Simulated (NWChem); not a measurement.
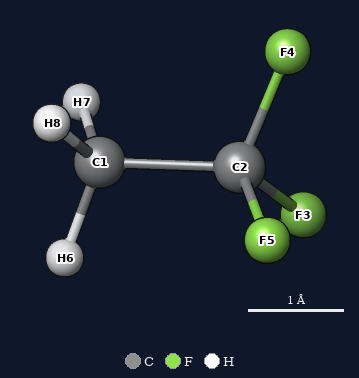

The structure (ball-and-stick view, seen at a tilt; atoms are numbered from 1 in the order of the input). Bond lengths as drawn: C–C 1.50 Å, C–F 1.34 Å and C–H 1.09 Å.

# Single-point calculation, with input and output: C2H3F3

System: C2H3F3, multiplicity 3.
Method: B3LYP/6-31G*, UKS (NWChem 7.3.0).

The run did not end well. The geometry is that of the parent species in another charge or spin state. The geometry comes from this level: PBE0-D4/def2-TZVP.

### Input
```
START mol
TITLE "C2H3F3"
memory 2200 mb
GEOMETRY units angstroms noautosym nocenter noautoz
 C    -0.615400   -0.141500    0.471500
 C     0.557600    0.109900   -0.423700
 F     1.692800   -0.382000    0.093900
 F     0.395200   -0.458200   -1.627700
 F     0.754200    1.420300   -0.629900
 H    -0.441600    0.335800    1.434900
 H    -0.738000   -1.214600    0.611200
 H    -1.512600    0.273100    0.014000
END
BASIS cartesian
 C library 6-31G*
 F library 6-31G*
 H library 6-31G*
END
DFT
 xc b3lyp
 mult 3
 grid xfine
 convergence energy 1e-08
 maxiter 100
 mulliken
 print medium
END
TASK dft energy
```

Run on 1 thread of Intel Xeon @ 2.50GHz (Skylake/Cascade Lake), 16 GiB of memory available, shared host.

Run as:
```bash
nwchem mol.nw > mol.out
```

### What the program printed
```
Northwest Computational Chemistry Package (NWChem) 7.3.0
             --------------------------------------------------------

           Job information
           ---------------

    nwchem branch   = 7.3.0
    use scalapack   = T
    input           = mol.nw
    prefix          = mol.
    data base       = ./mol.db
    status          = startup
    nproc           =        1

           Memory information
           ------------------

    heap     =     72089596 doubles =      550.0 Mbytes
    stack    =     72089601 doubles =      550.0 Mbytes
    global   =    144179200 doubles =     1100.0 Mbytes (distinct from heap & stack)
    total    =    288358397 doubles =     2200.0 Mbytes
    verify   = yes
    hardfail = no

           Directory information
           ---------------------

  0 permanent = .
  0 scratch   = .

                                NWChem Input Module
                                -------------------

                                      C2H3F3
                                      ------

 Scaling coordinates for geometry "geometry" by  1.889725989
 (inverse scale =  0.529177249)

                             Geometry "geometry" -> ""
                             -------------------------

 Output coordinates in angstroms (scale by  1.889725989 to convert to a.u.)

  No.       Tag          Charge          X              Y              Z
 ---- ---------------- ---------- -------------- -------------- --------------
    1 C                    6.0000    -0.61540000    -0.14150000     0.47150000
    2 C                    6.0000     0.55760000     0.10990000    -0.42370000
    3 F                    9.0000     1.69280000    -0.38200000     0.09390000
    4 F                    9.0000     0.39520000    -0.45820000    -1.62770000
    5 F                    9.0000     0.75420000     1.42030000    -0.62990000
    6 H                    1.0000    -0.44160000     0.33580000     1.43490000
    7 H                    1.0000    -0.73800000    -1.21460000     0.61120000
    8 H                    1.0000    -1.51260000     0.27310000     0.01400000

      Atomic Mass
      -----------

      C                 12.000000
      F                 18.998400
      H                  1.007825

 Effective nuclear repulsion energy (a.u.)     202.1164076277

            Nuclear Dipole moment (a.u.)
            ----------------------------
        X                 Y               Z
 ---------------- ---------------- ----------------
    42.5959355634     8.3631713351   -32.3642031708

            XYZ format geometry
            -------------------
     8
 geometry
 C                    -0.61540000    -0.14150000     0.47150000
 C                     0.55760000     0.10990000    -0.42370000
 F                     1.69280000    -0.38200000     0.09390000
 F                     0.39520000    -0.45820000    -1.62770000
 F                     0.75420000     1.42030000    -0.62990000
 H                    -0.44160000     0.33580000     1.43490000
 H                    -0.73800000    -1.21460000     0.61120000
 H                    -1.51260000     0.27310000     0.01400000

 ==============================================================================
                                internuclear distances
 ------------------------------------------------------------------------------
       center one      |      center two      | atomic units |  angstroms
 ------------------------------------------------------------------------------
    2 C                |   1 C                |     2.82861  |     1.49683
    3 F                |   2 C                |     2.53432  |     1.34110
    4 F                |   2 C                |     2.53444  |     1.34117
    5 F                |   2 C                |     2.53415  |     1.34101
    6 H                |   1 C                |     2.05812  |     1.08911
    7 H                |   1 C                |     2.05806  |     1.08908
    8 H                |   1 C                |     2.05813  |     1.08911
 ------------------------------------------------------------------------------
                         number of included internuclear distances:          7
 ==============================================================================

 ==============================================================================
                                 internuclear angles
 ------------------------------------------------------------------------------
        center 1       |       center 2       |       center 3       |  degrees
 ------------------------------------------------------------------------------
    2 C                |   1 C                |   6 H                |   109.29
    2 C                |   1 C                |   7 H                |   109.29
    2 C                |   1 C                |   8 H                |   109.29
    6 H                |   1 C                |   7 H                |   109.65
    6 H                |   1 C                |   8 H                |   109.65
    7 H                |   1 C                |   8 H                |   109.65
    1 C                |   2 C                |   3 F                |   111.77
    1 C                |   2 C                |   4 F                |   111.77
    1 C                |   2 C                |   5 F                |   111.78
    3 F                |   2 C                |   4 F                |   107.07
    3 F                |   2 C                |   5 F                |   107.08
    4 F                |   2 C                |   5 F                |   107.08
 ------------------------------------------------------------------------------
                            number of included internuclear angles:         12
 ==============================================================================

                      Basis "ao basis" -> "" (cartesian)
                      -----
  [basis functions not shown]

 Summary of "ao basis" -> "" (cartesian)
 ------------------------------------------------------------------------------
       Tag                 Description            Shells   Functions and Types
 ---------------- ------------------------------  ------  ---------------------
 C                           6-31G*                  6       15   3s2p1d
 F                           6-31G*                  6       15   3s2p1d
 H                           6-31G*                  2        2   2s

                                 NWChem DFT Module
                                 -----------------

                                      C2H3F3

 Summary of "ao basis" -> "ao basis" (cartesian)
 ------------------------------------------------------------------------------
       Tag                 Description            Shells   Functions and Types
 ---------------- ------------------------------  ------  ---------------------
 C                           6-31G*                  6       15   3s2p1d
 F                           6-31G*                  6       15   3s2p1d
 H                           6-31G*                  2        2   2s

  Caching 1-el integrals
  itol2e modified to match energy
  convergence criterion.
  tol_rho modified to match energy
  convergence criterion.

            General Information
            -------------------
          SCF calculation type: DFT
          Wavefunction type:  spin polarized.
          No. of atoms     :     8
          No. of electrons :    42
           Alpha electrons :    22
            Beta electrons :    20
          Charge           :     0
          Spin multiplicity:     3
          Use of symmetry is: off; symmetry adaption is: off
          Maximum number of iterations: 100
          AO basis - number of functions:    81
                     number of shells:    36
          Convergence on energy requested:  1.00D-08
          Convergence on density requested:  1.00D-05
          Convergence on gradient requested:  5.00D-04

              XC Information
              --------------
                         B3LYP Method XC Potential
                     Hartree-Fock (Exact) Exchange  0.200
                        Slater Exchange Functional  0.800 local
                    Becke 1988 Exchange Functional  0.720 non-local
              Lee-Yang-Parr Correlation Functional  0.810
                  VWN I RPA Correlation Functional  0.190 local

             Grid Information
             ----------------
          Grid used for XC integration:  xfine
          Radial quadrature: Mura-Knowles
          Angular quadrature: Lebedev.
          Tag              B.-S. Rad. Rad. Pts. Rad. Cut. Ang. Pts.
          ---              ---------- --------- --------- ---------
          C                   0.70      100           8.0      1454
          F                   0.50      100           9.0      1454
          H                   0.35      100           8.0      1202
          Grid pruning is: on
          Number of quadrature shells:   800
          Spatial weights used:  Erf1

          Convergence Information
          -----------------------
          Convergence aids based upon iterative change in
          total energy or number of iterations.
          Levelshifting, if invoked, occurs when the
          HOMO/LUMO gap drops below (HL_TOL):  1.00D-02
          DIIS, if invoked, will attempt to extrapolate
          using up to (NFOCK): 10 stored Fock matrices.

                    Damping( 0%)  Levelshifting(0.5)       DIIS
                  --------------- ------------------- ---------------
          dE  on:    start            ASAP                start
          dE off:    2 iters        100 iters           100 iters

      Screening Tolerance Information
      -------------------------------
          Density screening/tol_rho:  1.00D-11
          AO Gaussian exp screening on grid/accAOfunc:  18
          CD Gaussian exp screening on grid/accCDfunc:  20
          XC Gaussian exp screening on grid/accXCfunc:  20
          Schwarz screening/accCoul:  1.00D-09

      Superposition of Atomic Density Guess
      -------------------------------------

 Sum of atomic energies:        -374.93220198

      Non-variational initial energy
      ------------------------------

 Total energy =    -376.763403
 1-e energy   =    -922.599184
 2-e energy   =     343.719373
 HOMO         =      -0.433694
 LUMO         =       0.181132

   Time after variat. SCF:      0.3

     ---------------------------------------------
      Total Density - Mulliken Population Analysis
     ---------------------------------------------

    Atom       Charge   Shell Charges
 -----------   ------   -------------------------------------------------------
    1 C    6     6.25   2.00  0.79  1.88  0.43  1.13  0.03
    2 C    6     4.37   2.00  0.59  1.07  0.26  0.34  0.11
    3 F    9     9.35   2.00  0.99  3.34  0.85  2.08  0.10
    4 F    9     9.35   2.00  0.99  3.34  0.85  2.08  0.10
    5 F    9     9.35   2.00  0.99  3.34  0.85  2.08  0.10
    6 H    1     1.11   0.46  0.65
    7 H    1     1.11   0.46  0.65
    8 H    1     1.11   0.46  0.65

     --------------------------------------------
      Spin Density - Mulliken Population Analysis
     --------------------------------------------

    Atom       Charge   Shell Charges
 -----------   ------   -------------------------------------------------------
    1 C    6     0.26   0.00  0.07  0.31 -0.25  0.13 -0.00
    2 C    6     0.23   0.00  0.03  0.12  0.06  0.00  0.01
    3 F    9     0.11   0.00  0.00  0.08 -0.00  0.03 -0.00
    4 F    9     0.11   0.00  0.00  0.08 -0.00  0.03 -0.00
    5 F    9     0.11   0.00  0.00  0.08 -0.00  0.03 -0.00
    6 H    1     0.40   0.02  0.38
    7 H    1     0.40   0.02  0.38
    8 H    1     0.40   0.02  0.38
   Time prior to 1st pass:      0.3

 Grid_pts file          = ./mol.gridpts.0
 Record size in doubles =  12289        No. of grid_pts per rec  =   3070
 Max. records in memory =    418        Max. recs in file   = *********

 Grid integrated density:      41.999999262928
 Requested integration accuracy:   0.10E-07

           Memory utilization after 1st SCF pass:
           Heap Space remaining (MW):       33.40            33395148
          Stack Space remaining (MW):       72.09            72088668

   convergence    iter        energy       DeltaE   RMS-Dens  Diis-err    time
 ---------------- ----- ----------------- --------- --------- ---------  ------
 d= 0,ls=0.0,diis     1   -376.8740135591 -5.79D+02  1.20D-01  5.46D-01     6.4
                                                     1.15D-02  5.15D-01
 Grid integrated density:      41.999999136255
 Requested integration accuracy:   0.10E-07
 d= 0,ls=0.5,diis     2   -376.3808904823  4.93D-01  7.01D-03  1.85D+00    11.6
                                                     4.41D-03  1.93D+00
 Grid integrated density:      41.999999118325
 Requested integration accuracy:   0.10E-07
 d= 0,ls=0.5,diis     3   -376.9445620560 -5.64D-01  6.44D-03  3.42D-01    16.9
                                                     2.45D-03  3.58D-01
 Grid integrated density:      41.999999225655
 Requested integration accuracy:   0.10E-07
 d= 0,ls=0.5,diis     4   -377.0790900617 -1.35D-01  4.69D-03  6.34D-02    22.1
                                                     1.22D-03  6.44D-02
 Grid integrated density:      41.999999227666
 Requested integration accuracy:   0.10E-07
 d= 0,ls=0.5,diis     5   -377.1095304657 -3.04D-02  3.88D-03  8.04D-03    27.3
                                                     5.21D-04  6.25D-03
  Resetting Diis
 d= 0,ls=0.5,diis     6   -377.1159398845 -6.41D-03  3.40D-03  2.29D-03    33.4
                                                     2.42D-04  8.49D-04
 d= 0,ls=0.5,diis     7   -377.1187380883 -2.80D-03  2.94D-03  1.15D-03    39.6
                                                     1.40D-04  1.81D-04
 d= 0,ls=0.5,diis     8   -377.1203954602 -1.66D-03  2.40D-03  7.99D-04    45.7
                                                     1.36D-04  1.93D-04
 d= 0,ls=0.5,diis     9   -377.1215348570 -1.14D-03  2.24D-03  5.41D-04    51.9
                                                     2.80D-04  1.31D-04
 d= 0,ls=0.5,diis    10   -377.1224013689 -8.67D-04  1.98D-03  6.39D-04    58.0
                                                     1.70D-04  1.68D-04
 d= 0,ls=0.5,diis    11   -377.1230655325 -6.64D-04  1.81D-03  5.14D-04    64.2
                                                     1.61D-04  1.51D-04
 d= 0,ls=0.5,diis    12   -377.1235312520 -4.66D-04  1.51D-03  5.30D-04    70.3
                                                     1.19D-04  2.55D-04
 d= 0,ls=0.5,diis    13   -377.1238907640 -3.60D-04  1.31D-03  4.11D-04    76.4
                                                     1.12D-04  2.19D-04
 d= 0,ls=0.5,diis    14   -377.1241433524 -2.53D-04  1.08D-03  3.38D-04    82.5
                                                     9.33D-05  2.08D-04
 d= 0,ls=0.5,diis    15   -377.1243278311 -1.84D-04  8.81D-04  2.58D-04    88.6
                                                     7.72D-05  1.76D-04
 d= 0,ls=0.5,diis    16   -377.1244599625 -1.32D-04  7.19D-04  1.85D-04    94.7
                                                     6.72D-05  1.31D-04
 d= 0,ls=0.5,diis    17   -377.1245545308 -9.46D-05  6.10D-04  1.27D-04   100.8
                                                     6.64D-05  9.21D-05
 d= 0,ls=0.5,diis    18   -377.1246273028 -7.28D-05  4.78D-04  7.88D-05   107.0
                                                     5.63D-05  5.92D-05
 d= 0,ls=0.5,diis    19   -377.1246737937 -4.65D-05  3.85D-04  5.13D-05   113.1
                                                     5.12D-05  3.95D-05
 d= 0,ls=0.5,diis    20   -377.1247045379 -3.07D-05  3.21D-04  3.71D-05   119.3
                                                     5.13D-05  2.98D-05
 d= 0,ls=0.5,diis    21   -377.1247272863 -2.27D-05  2.50D-04  2.91D-05   125.4
                                                     4.06D-05  2.45D-05
 d= 0,ls=0.5,diis    22   -377.1247437529 -1.65D-05  2.16D-04  1.96D-05   131.6
                                                     4.34D-05  1.73D-05
 d= 0,ls=0.5,diis    23   -377.1247560609 -1.23D-05  1.82D-04  1.65D-05   137.8
                                                     3.89D-05  1.50D-05
 d= 0,ls=0.5,diis    24   -377.1247656746 -9.61D-06  1.54D-04  1.25D-05   143.9
                                                     3.41D-05  1.17D-05
 d= 0,ls=0.5,diis    25   -377.1247727203 -7.05D-06  1.30D-04  9.55D-06   150.0
                                                     2.99D-05  9.33D-06
 d= 0,ls=0.5,diis    26   -377.1247781086 -5.39D-06  1.22D-04  7.20D-06   156.5
                                                     2.92D-05  7.23D-06
 d= 0,ls=0.5,diis    27   -377.1247822621 -4.15D-06  1.12D-04  6.47D-06   162.7
                                                     2.69D-05  6.33D-06
 d= 0,ls=0.5,diis    28   -377.1247856997 -3.44D-06  1.13D-04  5.60D-06   168.9
                                                     2.65D-05  5.38D-06
 d= 0,ls=0.5,diis    29   -377.1247885498 -2.85D-06  1.08D-04  5.34D-06   175.0
                                                     2.41D-05  4.86D-06
 d= 0,ls=0.5,diis    30   -377.1247910759 -2.53D-06  1.05D-04  4.59D-06   181.2
                                                     2.18D-05  4.03D-06
 d= 0,ls=0.5,diis    31   -377.1247932617 -2.19D-06  8.15D-05  3.82D-06   187.3
                                                     1.53D-05  3.23D-06
 d= 0,ls=0.5,diis    32   -377.1247953227 -2.06D-06  5.83D-05  1.61D-06   193.4
                                                     1.02D-05  1.51D-06
 d= 0,ls=0.5,diis    33   -377.1247966071 -1.28D-06  5.04D-05  4.43D-07   199.5
                                                     8.11D-06  5.32D-07
 d= 0,ls=0.5,diis    34   -377.1247973991 -7.92D-07  6.15D-05  1.97D-07   205.7
                                                     9.65D-06  2.71D-07
 d= 0,ls=0.5,diis    35   -377.1247981813 -7.82D-07  5.64D-05  2.76D-07   211.8
                                                     7.78D-06  3.03D-07
 d= 0,ls=0.5,diis    36   -377.1247988735 -6.92D-07  6.82D-05  2.21D-07   217.9
                                                     9.64D-06  2.35D-07
 d= 0,ls=0.5,diis    37   -377.1247996377 -7.64D-07  6.64D-05  3.10D-07   224.0
                                                     8.51D-06  2.79D-07
 d= 0,ls=0.5,diis    38   -377.1248003649 -7.27D-07  7.01D-05  3.11D-07   230.2
                                                     8.75D-06  2.63D-07
 d= 0,ls=0.5,diis    39   -377.1248011007 -7.36D-07  7.86D-05  3.38D-07   236.3
                                                     1.01D-05  2.69D-07
 d= 0,ls=0.5,diis    40   -377.1248018761 -7.75D-07  7.27D-05  4.89D-07   242.5
                                                     8.34D-06  3.69D-07
 d= 0,ls=0.5,diis    41   -377.1248026158 -7.40D-07  8.54D-05  4.42D-07   248.7
                                                     1.07D-05  3.28D-07
 d= 0,ls=0.5,diis    42   -377.1248034250 -8.09D-07  9.41D-05  5.66D-07   254.9
                                                     1.15D-05  4.06D-07
 d= 0,ls=0.5,diis    43   -377.1248042987 -8.74D-07  6.49D-05  6.79D-07   261.1
                                                     6.14D-06  4.83D-07
 d= 0,ls=0.5,diis    44   -377.1248050175 -7.19D-07  6.96D-05  2.87D-07   267.2
                                                     6.96D-06  1.77D-07
```

### What the run reported

```csv
quantity,value
outcome,stopped at the time limit
basis functions,81
wall time,4.6 min
peak memory,0.14 GiB
```

### Diagnosis

The run was cut off by its time limit, so the output is incomplete.
